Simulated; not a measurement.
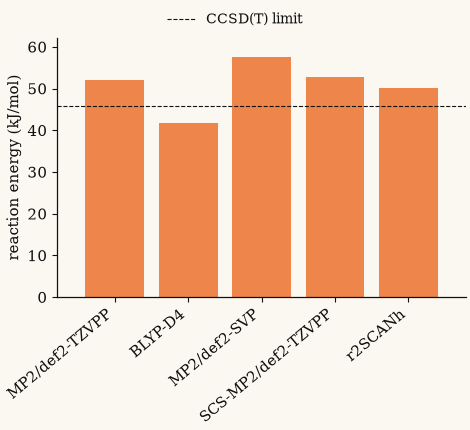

Electronic reaction energy of GeHBrClF ([F][GeH]([Cl])[Br]) + GeH₄ ([GeH4]) → Ge₂H₄ClF ([F][GeH]([Cl])[GeH3]) + HBr (Br) (SMILES in brackets) at several levels (functionals in def2-TZVPP unless a basis is named), isolated molecules at PBE0-D4 triple-zeta geometries, minima by their frequencies, no zero-point or thermal terms. The line is frozen-core CCSD(T) at the basis limit (MP2 extrapolated from triple and quadruple zeta, plus CCSD(T) less MP2 in a smaller set). No dispersion term is added to r2SCANh. The distance of MP2/def2-TZVPP, MP2/def2-SVP and SCS-MP2/def2-TZVPP to the limit includes basis error.

Which level comes closest to the line (CCSD(T) limit), and which misses most?

Answer. Closest BLYP-D4 (41.7 kJ/mol), against 45.8 kJ/mol; farthest MP2/def2-SVP (57.5 kJ/mol).

Give the values.

Answer.
```
             level  kJ/mol  less CCSD(T) limit
    MP2/def2-TZVPP    52.1                 6.3
           BLYP-D4    41.7                −4.1
      MP2/def2-SVP    57.5                11.7
SCS-MP2/def2-TZVPP    52.8                 7.0
           r2SCANh    50.0                 4.2
     CCSD(T) limit    45.8                 0.0
```

Caveats: no scalar relativity up to krypton; outer-core shells are correlated without core-valence functions, which makes the correlated values less sure.
